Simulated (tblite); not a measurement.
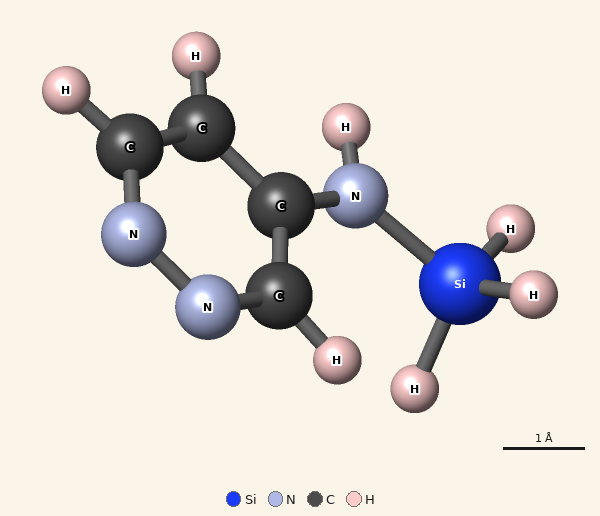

Figure 1. The input geometry (ball-and-stick view, seen at a tilt).

C4H7N3Si: molecular dynamics (part 1 of 2)

- system: C4H7N3Si
- method: GFN2-xTB Langevin dynamics, gas phase (tblite 0.8.0)

It belongs to a series of runs on one base structure; here: H on C replaced by NHSiH3.

### The input
```
{"job": {"kind": "md", "xc": "GFN2-xTB", "basis": "xTB", "temperature": 600, "steps": 2000, "every": 50}, "charge": 0, "multiplicity": 1}
Si    -2.557159    -0.054230     0.072354
N     -0.966875    -0.753865    -0.047428
C      0.236048    -0.161119     0.194009
C      1.446021    -0.844000     0.071178
C      2.608873    -0.137828     0.339247
N      2.620385     1.133047     0.699758
N      1.495338     1.777396     0.817638
C      0.348823     1.186931     0.584244
H     -2.787920     0.389697     1.446646
H     -2.669959     1.060898    -0.868071
H     -3.416251    -1.175657    -0.296797
H     -0.880604    -1.721377    -0.324355
H      1.471187    -1.885125    -0.220908
H      3.579724    -0.607520     0.262969
H     -0.532045     1.800740     0.708017
```

The first line tells a small driver script what to run in tblite; the rest is the geometry in Å.

Machine: 1 CPU thread, shared host.

Launched with:
```bash
OMP_NUM_THREADS=1 python <driver script> task.json out
```

### Log
```
t/fs     T/K      E/eV
    0.0   478.5   -615.68974
   25.0   397.2   -614.83972
   50.0   453.4   -614.77005
   75.0   386.0   -614.50852
  100.0   553.0   -614.61545
  125.0   443.1   -614.47875
  150.0   702.4   -614.93076
  175.0   511.0   -614.30435
  200.0   751.2   -614.45918
  225.0   641.6   -614.01798
  250.0   634.7   -614.37864
  275.0   712.4   -614.60778
  300.0   296.0   -614.49008
  325.0   670.4   -614.12768
  350.0   828.3   -614.16241
  375.0   813.7   -614.34182
  400.0   745.6   -614.15843
  425.0  1036.4   -614.30566
  450.0   905.8   -614.19155
  475.0   807.3   -614.25082
  500.0   808.8   -614.30542
  525.0   988.3   -614.46591
  550.0   773.2   -614.44317
  575.0   575.7   -614.01113
  600.0   690.2   -614.67816
  625.0   676.6   -614.66195
  650.0   715.1   -614.58694
  675.0   748.5   -614.71566
  700.0   723.7   -614.48287
  725.0   838.8   -614.36812
  750.0   643.5   -614.13452
  775.0   770.8   -614.52826
  800.0   762.1   -614.37534
  825.0   934.8   -614.36384
  850.0   856.3   -614.20091
  875.0   661.5   -613.79206
  900.0   982.0   -614.24995
  925.0   712.1   -613.98097
  950.0   736.0   -613.96210
  975.0   886.6   -614.26777
 1000.0  1057.9   -614.44282
```

### Trajectory as extended XYZ (Å, eV, eV/Å), 31 of the 41 frames kept, from step=0 to step=40
```
15
Properties=species:S:1:pos:R:3:forces:R:3 step=0 time_fs=0.0 energy=-615.68974 temperature=478.5
Si   -2.5572   -0.0542    0.0724    0.0038  -0.0006  -0.0075
N    -0.9669   -0.7539   -0.0474    0.0030  -0.0019   0.0017
C     0.2360   -0.1611    0.1940   -0.0067   0.0022  -0.0054
C     1.4460   -0.8440    0.0712   -0.0063  -0.0002   0.0034
C     2.6089   -0.1378    0.3392   -0.0026  -0.0029   0.0006
N     2.6204    1.1330    0.6998    0.0014  -0.0039  -0.0036
N     1.4953    1.7774    0.8176    0.0018  -0.0052   0.0034
C     0.3488    1.1869    0.5842   -0.0006   0.0021  -0.0010
H    -2.7879    0.3897    1.4466   -0.0019   0.0020   0.0038
H    -2.6700    1.0609   -0.8681    0.0009  -0.0048   0.0030
H    -3.4163   -1.1757   -0.2968    0.0023   0.0044   0.0008
H    -0.8806   -1.7214   -0.3244    0.0008  -0.0024   0.0030
H     1.4712   -1.8851   -0.2209    0.0057   0.0072  -0.0027
H     3.5797   -0.6075    0.2630    0.0009   0.0017   0.0007
H    -0.5320    1.8007    0.7080   -0.0025   0.0023  -0.0001
15
Properties=species:S:1:pos:R:3:forces:R:3 step=1 time_fs=25.0 energy=-614.83972 temperature=397.2
Si   -2.5750   -0.0518    0.0367    1.3560  -0.1126   2.2490
N    -0.9672   -0.8023   -0.1348    0.4691   1.7454   0.6774
C     0.2299   -0.1312    0.1981    0.3422  -3.9815  -0.8115
C     1.4775   -0.8844    0.1295   -0.6671   3.8682   0.9961
C     2.6269   -0.1314    0.3929   -0.2134   0.7877  -0.6040
N     2.6365    1.1831    0.6268   -1.7343   0.1770   0.5521
N     1.4779    1.8081    0.8434    0.6446  -1.4852  -0.5974
C     0.3332    1.1486    0.6504   -0.5549   2.8554   0.6075
H    -2.7533    0.3230    1.6657    0.2375  -0.1375  -1.8798
H    -2.5430    0.9738   -0.9614   -0.2466   0.5398  -0.2127
H    -3.4851   -1.1295   -0.0977   -0.5833  -0.6676  -0.3507
H    -0.8464   -1.7525   -0.4372    0.0914  -0.0434   0.0827
H     1.5763   -1.8969    0.0337   -0.2188  -2.1294  -0.5397
H     3.6421   -0.4945    0.2838   -0.2074  -0.4224   0.1196
H    -0.5939    1.7921    0.8475    1.2849  -0.9940  -0.2886
15
Properties=species:S:1:pos:R:3:forces:R:3 step=3 time_fs=75.0 energy=-614.50852 temperature=386.0
Si   -2.5126   -0.1531    0.0033    2.2033   0.5444   1.5875
N    -0.8715   -0.8748   -0.1524   -1.1900   1.6318   0.5576
C     0.2169   -0.1182    0.2743    0.7869  -1.9296  -2.1121
C     1.4626   -0.7553    0.0363   -0.6339   0.5438   0.6860
C     2.6024   -0.0929    0.3454   -0.6008   2.3655   0.5267
N     2.5203    1.2236    0.7483    1.9374  -1.1476   0.0673
N     1.4169    1.8419    0.9361    0.2992  -0.8662  -0.7017
C     0.2930    1.2224    0.6449    1.1681  -1.8432   0.2431
H    -2.4787    0.1017    1.6995   -0.2728  -0.0410  -2.0823
H    -2.4605    0.9563   -1.0040   -0.3722  -0.2381   0.6122
H    -3.3579   -1.2371   -0.2948   -0.8303  -0.7607  -0.2867
H    -0.6793   -1.6142   -0.8268    0.1404   0.3313   0.5936
H     1.5493   -1.7505   -0.2993   -0.3233  -0.9734  -0.3750
H     3.5359   -0.6037    0.2176    0.4834   0.5252   0.1473
H    -0.5613    1.7098    0.8430   -2.7954   1.8576   0.5364
15
Properties=species:S:1:pos:R:3:forces:R:3 step=4 time_fs=100.0 energy=-614.61545 temperature=553.0
Si   -2.5353   -0.1626    0.0225    0.4024  -0.6194  -6.0951
N    -0.9071   -0.7536   -0.1087   -0.3293   0.4792  -0.1234
C     0.2926   -0.1046    0.0779   -1.1589  -1.9532   0.6139
C     1.5291   -0.7357   -0.0931    0.2025  -0.4988  -0.1803
C     2.6137   -0.0952    0.4505    0.0966   1.6070   0.1726
N     2.5347    1.2106    0.8797    1.0427  -1.8424  -0.8173
N     1.3967    1.8040    0.8636    0.9014   0.2794   1.1799
C     0.3012    1.1168    0.7278   -1.3916   1.6318  -1.2121
H    -2.8587    0.1998    1.2380   -1.2957   1.2369   4.8876
H    -2.7921    1.0956   -0.9019    0.3411  -1.0902   0.7110
H    -3.2794   -1.3353   -0.6226    0.3846   0.7374   0.5664
H    -0.9523   -1.7314   -0.3216    0.9006  -0.2986  -0.2796
H     1.7429   -1.6982   -0.5882   -0.7750   0.5218   0.2599
H     3.5458   -0.6573    0.4237    0.0757   0.7803   0.3303
H    -0.6059    1.7644    0.8382    0.6029  -0.9712  -0.0139
15
Properties=species:S:1:pos:R:3:forces:R:3 step=5 time_fs=125.0 energy=-614.47875 temperature=443.1
Si   -2.5802   -0.1739    0.0449    0.5822  -2.7550   3.3707
N    -0.8958   -0.7821   -0.1423   -1.4134   0.2544  -0.0322
C     0.3136   -0.1479    0.1046   -2.0862   0.0050  -1.0814
C     1.5239   -0.7325   -0.1646    2.1299   0.2277   0.2243
C     2.6611   -0.0407    0.3513   -1.6464   1.4800   1.2225
N     2.5697    1.1936    0.9653   -0.8538  -2.2084  -1.0009
N     1.3822    1.7811    1.0144    1.6679   0.1563  -0.4726
C     0.3322    1.2125    0.5298   -2.5430  -0.0411   1.3546
H    -2.7862   -0.0274    1.6696    0.1889  -0.0383  -1.7310
H    -2.6441    0.9798   -0.6562   -0.2730   2.6304  -1.5593
H    -3.6285   -1.1771   -0.3553    0.7583   0.3226   0.0200
H    -0.9863   -1.7542   -0.4540    1.1405   0.5413   0.1948
H     1.6638   -1.6692   -0.7359   -0.2692   0.5082   0.7192
H     3.5755   -0.5702    0.5271    0.4407   0.2070  -0.5017
H    -0.6919    1.7919    0.7631    2.1766  -1.2900  -0.7270
15
Properties=species:S:1:pos:R:3:forces:R:3 step=7 time_fs=175.0 energy=-614.30435 temperature=511.0
Si   -2.5149   -0.2546   -0.0326   -0.3604   0.5484   2.4781
N    -0.8242   -0.6889   -0.1897   -4.5196  -1.4391  -0.9024
C     0.3017   -0.1215    0.1293    0.0591   0.9926  -0.1809
C     1.4798   -0.6793   -0.1513    3.8152   0.3520   1.7737
C     2.6171    0.0500    0.3453    1.2920  -1.3153  -1.3587
N     2.5230    1.2217    0.8550   -0.0942   1.1631   1.4845
N     1.3262    1.7391    1.1576    2.4202   0.7476  -0.3048
C     0.3034    1.1339    0.7251    0.0996  -0.4786  -0.2726
H    -3.0573    0.0418    1.5292    0.8257  -0.4571  -1.6828
H    -2.8759    0.9307   -0.7278   -0.0449   0.7450  -0.5069
H    -3.1920   -1.4022   -0.5647   -0.1969  -0.4642  -0.1497
H    -0.9000   -1.5572   -0.7138    1.2488  -0.0629   0.1655
H     1.5367   -1.7084   -0.2484    0.3337  -1.6936  -1.0155
H     3.7411   -0.2656    0.2636   -2.2341   0.1283  -0.1535
H    -0.5781    1.6268    0.8181   -2.6444   1.2339   0.6261
15
Properties=species:S:1:pos:R:3:forces:R:3 step=8 time_fs=200.0 energy=-614.45918 temperature=751.2
Si   -2.5984   -0.2358   -0.1660    1.7793  -0.3374  -0.8755
N    -0.8570   -0.8436   -0.2715   -2.5876   2.6491   1.2872
C     0.2498   -0.1585    0.0912    1.7755   0.0387   1.7550
C     1.5468   -0.6757    0.0364    1.7924   0.2618  -2.6264
C     2.7062    0.1767    0.3653   -0.2401  -3.9447  -0.6969
N     2.5820    1.2768    0.9436   -1.3628   3.4455   0.9397
N     1.3346    1.7715    1.1696    0.9705  -0.8774   0.4160
C     0.2992    1.0561    0.9011   -2.5593   0.2746  -0.1340
H    -2.7290    0.3731    1.1173   -0.2368   0.2289   0.6231
H    -2.5644    0.8093   -1.2421   -0.3895  -0.4880   0.3502
H    -3.4378   -1.4601   -0.2833    0.3543   0.4809  -0.1335
H    -0.8596   -1.6606   -0.7871    1.0311  -1.6813  -0.9984
H     1.7550   -1.5016   -0.7199   -0.2542   0.6010   1.3924
H     3.7968   -0.1510    0.3209   -1.6544  -0.0461  -0.3408
H    -0.6925    1.4974    1.3188    1.5815  -0.6058  -0.9579
15
Properties=species:S:1:pos:R:3:forces:R:3 step=9 time_fs=225.0 energy=-614.01798 temperature=641.6
Si   -2.4762   -0.2138   -0.3283   -0.6316   1.8605   0.7674
N    -0.8379   -0.8140   -0.2565   -1.5283  -1.2807  -0.3108
C     0.2596   -0.2956    0.2752    3.4946   2.3129  -0.2806
C     1.6311   -0.6792   -0.0026   -0.6654   0.8874   0.9611
C     2.6654    0.2532    0.4009   -0.9270  -4.4885  -1.7342
N     2.4985    1.3504    0.9295   -2.9034   4.0884   2.8969
N     1.2236    1.6808    1.3062    0.7888   1.3532  -0.3296
C     0.1703    1.0466    0.9530   -0.3069  -2.0669  -0.4761
H    -2.9405    0.6684    1.1315    0.4931  -1.1803  -1.7351
H    -2.8012    0.7020   -1.5287    0.4442  -0.5571   0.9449
H    -3.0705   -1.5031   -0.5458   -0.5901  -0.3619   0.0509
H    -0.8180   -1.7782   -0.6164    0.6372   0.5572   0.1819
H     2.0410   -1.6031   -0.4454   -1.0167   0.4408   0.2223
H     3.6956    0.0421    0.3561    1.0794  -0.8475  -0.8114
H    -0.8471    1.4788    1.2321    1.6321  -0.7174  -0.3477
15
Properties=species:S:1:pos:R:3:forces:R:3 step=11 time_fs=275.0 energy=-614.60778 temperature=712.4
Si   -2.2982   -0.3346   -0.6401   -2.6759   1.5649  -0.2166
N    -0.7933   -0.9633   -0.1655    1.0206  -1.7569  -0.5002
C     0.2012   -0.1929    0.3096    2.3491   1.1023   0.8026
C     1.5526   -0.4646    0.0714    1.0840  -1.6754  -1.9990
C     2.6473    0.2771    0.5324   -2.7234   1.6655   0.3020
N     2.3334    1.4597    1.1527    2.0881  -1.7768  -0.1371
N     1.1253    1.7183    1.4368   -0.1018   1.2827   0.2060
C     0.1340    0.9898    1.0659   -3.0609  -0.8296   0.0566
H    -3.2829    0.3629    0.5006    1.2893  -1.0835  -0.9900
H    -2.3345    0.7799   -1.6495    0.4550  -0.2706   0.4452
H    -2.8665   -1.4240   -1.4315   -0.0599  -0.2316   0.3324
H    -0.4102   -1.8810   -0.5770   -0.8471   1.6833   0.6302
H     1.6997   -1.2412   -0.7412    0.3051   0.3149   1.1931
H     3.6766    0.0752    0.3569    0.2431  -0.1494  -0.1589
H    -0.8842    1.3144    1.3523    0.6347   0.1601   0.0336
15
Properties=species:S:1:pos:R:3:forces:R:3 step=12 time_fs=300.0 energy=-614.49008 temperature=296.0
Si   -2.3287   -0.3174   -0.7799    0.1193  -0.3056   1.7735
N    -0.7884   -0.8917   -0.0761   -0.1299   0.2226  -0.3404
C     0.3007   -0.1695    0.3280    0.2079   0.5024  -0.2144
C     1.6197   -0.4712   -0.0410   -0.5542  -2.9923  -1.5727
C     2.6321    0.2908    0.4581   -1.8403   2.2254   2.5768
N     2.2976    1.3931    1.2977    0.8009  -1.0756  -2.0752
N     1.0593    1.7544    1.5279    2.2842  -0.6124   0.4789
C     0.1293    0.9544    1.1522   -2.2711  -1.2167  -0.2988
H    -3.2387   -0.1788    0.5017    0.7436   0.0862  -1.2485
H    -2.0133    0.8735   -1.5674   -0.1823   0.0011   0.1139
H    -2.8200   -1.4446   -1.5731    0.0946   0.0894   0.0032
H    -0.4087   -1.7367   -0.4482   -0.2498  -0.7639  -0.4569
H     1.7470   -1.5332   -0.7167    0.0333   2.7827   1.5670
H     3.6564    0.0248    0.4027    0.5491   0.2122  -0.1103
H    -0.8929    0.9891    1.5572    0.3948   0.8446  -0.1960
15
Properties=species:S:1:pos:R:3:forces:R:3 step=13 time_fs=325.0 energy=-614.12768 temperature=670.4
Si   -2.2736   -0.2229   -0.7411   -1.4390  -1.1017  -1.8523
N    -0.7817   -0.8637   -0.2452    0.9919  -2.7357  -0.7386
C     0.2498   -0.1541    0.2445    0.4942  -0.3649   0.7175
C     1.5551   -0.5639    0.0637    2.7213  -0.8839  -1.7401
C     2.6062    0.2730    0.5207    0.0536   1.5297   0.0247
N     2.3518    1.3863    1.3111   -1.5620  -3.4228  -0.8377
N     1.0627    1.5338    1.6587    2.1417   2.1031   0.1257
C     0.0570    0.9538    1.1150    1.2078  -1.3387  -1.5065
H    -3.2212    0.4668    0.0595   -0.6992  -0.1615   1.2284
H    -1.9160    0.9397   -1.4832    0.4222   0.6876  -1.0086
H    -2.9362   -1.3857   -1.5969    0.7183   1.1160   0.9598
H    -0.4279   -1.8037   -0.6446   -0.9153   1.7820   0.6813
H     1.8934   -1.4717   -0.7184   -1.1579   2.0858   2.1343
H     3.6823    0.1414    0.1196   -1.8429   0.2135   0.9709
H    -0.8935    1.3889    1.1001   -1.1347   0.4916   0.8410
15
Properties=species:S:1:pos:R:3:forces:R:3 step=15 time_fs=375.0 energy=-614.34182 temperature=813.7
Si   -2.2597    0.0529   -0.7659    0.5182  -3.6573  -1.1526
N    -0.8983   -0.8827   -0.1274   -0.9777  -2.2027  -1.0111
C     0.2702   -0.2592    0.2149   -0.0649   0.3560  -0.0389
C     1.6092   -0.4907   -0.1460   -2.1542   1.1793   1.9690
C     2.5602    0.1765    0.5604    0.6930   0.3054  -0.8901
N     2.3254    1.1694    1.3633    1.5547   0.0863   1.1875
N     1.1402    1.4290    1.6718   -2.9815   1.4349  -0.0854
C     0.1106    0.8431    1.0522   -0.3658  -0.1600   2.4542
H    -2.7188    0.9390    0.1592   -0.8755   1.8957   1.6158
H    -1.8836    0.5191   -2.0794   -0.0150   0.3174  -0.2788
H    -3.2001   -1.1637   -0.8357    0.4009   0.9155  -0.1170
H    -0.9917   -1.9674   -0.3036    0.9732   2.7246   0.2566
H     1.8799   -1.1658   -0.8197    0.8915  -2.9557  -2.5335
H     3.5883    0.0018    0.4307    1.1634  -0.3997  -0.4195
H    -0.8823    0.9963    1.5785    1.2397   0.1603  -0.9562
15
Properties=species:S:1:pos:R:3:forces:R:3 step=16 time_fs=400.0 energy=-614.15843 temperature=745.6
Si   -2.2225    0.0229   -0.8400   -1.1693   2.8899  -0.7896
N    -0.8434   -0.8612   -0.3158   -0.7722   2.6717   1.4403
C     0.2254   -0.1253    0.2400    0.2516  -2.6286  -0.3059
C     1.5225   -0.4536   -0.1311   -0.8172  -0.2416  -0.8117
C     2.5352    0.0866    0.6015    1.4564  -0.4778   0.2549
N     2.3119    1.0173    1.4818    1.1232   1.3948   0.5747
N     1.1372    1.5141    1.6866   -0.0911  -1.4688   0.6460
C     0.1227    0.7481    1.3168    0.2102   1.3851  -1.7266
H    -2.4913    1.2758    0.0267   -0.1018  -1.3254  -0.0063
H    -1.8448    1.0869   -2.0116   -0.2390  -1.5094   0.4797
H    -3.4371   -0.8357   -1.1143    1.0183   0.3953   0.2227
H    -0.7724   -1.6701   -0.8517    1.2965  -1.4074  -0.6717
H     1.6628   -0.9878   -1.0394    0.3159  -0.6028  -0.4091
H     3.5839   -0.2493    0.4961   -0.6512   0.3531   0.0167
H    -0.8000    1.2088    1.3749   -1.8304   0.5719   1.0859
15
Properties=species:S:1:pos:R:3:forces:R:3 step=17 time_fs=425.0 energy=-614.30566 temperature=1036.4
Si   -2.2674    0.1199   -0.9153   -0.7190  -1.6161   1.2988
N    -0.7938   -0.7586   -0.4841   -0.7856   1.8037   0.9074
C     0.2098   -0.1686    0.3137   -1.8632   0.9582  -1.2588
C     1.4714   -0.4370   -0.0866    0.8231  -3.2380  -2.5019
C     2.5468   -0.0085    0.6054    1.5301   1.4669   0.8368
N     2.3951    0.9334    1.5469   -0.6804  -0.0348  -0.0060
N     1.1885    1.3713    1.8699    0.2703  -0.6560  -0.8192
C     0.1051    0.9102    1.2681   -1.1803  -1.7594   0.9617
H    -2.8821    0.5844    0.4161    0.5389  -0.0472  -1.1866
H    -2.4317    0.9178   -2.1249    0.3206   0.3292   0.2098
H    -2.8094   -1.2278   -1.2225   -0.6998   0.3581  -0.2614
H    -0.6212   -1.4720   -1.2102    0.8903   0.6128   1.0148
H     1.5100   -1.2276   -0.9497    0.4968   1.3537   1.4157
H     3.5860   -0.2808    0.3391   -0.7285   0.1969   0.3726
H    -0.9205    1.0864    1.7683    1.7866   0.2719  -0.9838
15
Properties=species:S:1:pos:R:3:forces:R:3 step=19 time_fs=475.0 energy=-614.25082 temperature=807.3
Si   -2.4818    0.2435   -0.9390    0.3419  -1.9673   0.1880
N    -0.8373   -0.4380   -0.6102    1.1509  -1.0015  -0.7372
C     0.3106   -0.0684    0.1369   -0.8990  -0.3847  -0.8676
C     1.6039   -0.5456   -0.1696    0.9884   2.3566   3.2788
C     2.7059   -0.0467    0.6970   -2.8439  -1.0127  -0.6233
N     2.4232    0.7351    1.7182    0.8260  -0.3750   0.2857
N     1.2133    1.1166    2.0100    1.0012  -0.1478  -0.3616
C     0.1958    0.7497    1.2754   -0.0531   1.6838   0.2332
H    -3.0616    0.0772    0.4598    0.1253   0.3150  -0.9276
H    -2.8134    1.5786   -1.5635    0.4830  -0.7259   0.3405
H    -2.9523   -1.0236   -1.9751    0.4475   1.5833   1.1395
H    -0.5689   -1.3086   -1.1775   -0.6728   1.7822   0.7171
H     1.8219   -1.1507   -0.9735    0.2321  -1.1384  -1.4083
H     3.7271   -0.4245    0.6981   -0.3898   0.2741  -0.5645
H    -0.5791    1.4557    1.6086   -0.7377  -1.2417  -0.6925
15
Properties=species:S:1:pos:R:3:forces:R:3 step=20 time_fs=500.0 energy=-614.30542 temperature=808.8
Si   -2.3725    0.2774   -0.8527   -0.6413   2.0517   1.1702
N    -0.7640   -0.2770   -0.7685    0.6752  -1.2515  -0.2212
C     0.1538   -0.0685    0.2032    2.3273  -0.5897  -2.0101
C     1.4177   -0.5452   -0.1592    3.4157  -0.7952   1.9452
C     2.5795   -0.2537    0.7397   -0.2581  -1.0890  -3.6285
N     2.4394    0.5989    1.6744    0.2263   1.2755   1.3690
N     1.2559    1.1080    1.9383    1.8291   0.1582   1.1130
C     0.2129    0.8023    1.2762   -1.8664  -0.1262   0.8651
H    -3.3732    0.2192    0.3093    0.9877   0.0553  -0.5092
H    -2.0398    1.6809   -1.2799   -0.6098  -0.3316   0.2576
H    -2.9348   -0.5240   -1.8329   -0.7280  -1.0546  -1.4610
H    -0.2492   -0.8144   -1.5087   -1.3643   0.4791   0.6403
H     1.6226   -1.2771   -0.9683   -0.4255   0.7311   0.4526
H     3.7128   -0.5115    0.4985   -2.5926   0.0215   0.3882
H    -0.6422    1.1483    1.8136   -0.9754   0.4655  -0.3711
```

Timing: the tblite run behind this (15 atoms in its input) took 83 s on one thread (processor not recorded).
